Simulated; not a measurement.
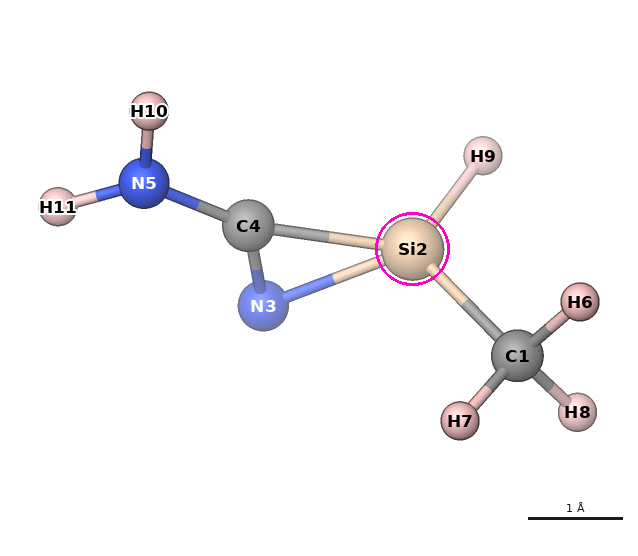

Orthographic view. Distant atoms are faded towards the background colour. The computed structure is the end point of a PBE-D4/def2-SVP optimisation. No frequency run is at hand to confirm it as a minimum.

### Name the neighbours of the circled atom.

The circled atom is Si2; it is bonded to C1, N3, C4, H9.

### Of N3 and C4, which is nearer the viewer?

C4; the bond to N3 points away from the viewer, so it looks shorter than its 1.31 Å.

### What is the shortest path along bonds from the circled atom to H11?

Si2–C4–N5–H11, 3 bonds; through space the two are 3.85 Å apart.

Run time: the run behind this (11 atoms in its input) took 17 s on 4 threads of Arm Neoverse V1. The host was shared with other jobs. The program was a development build.
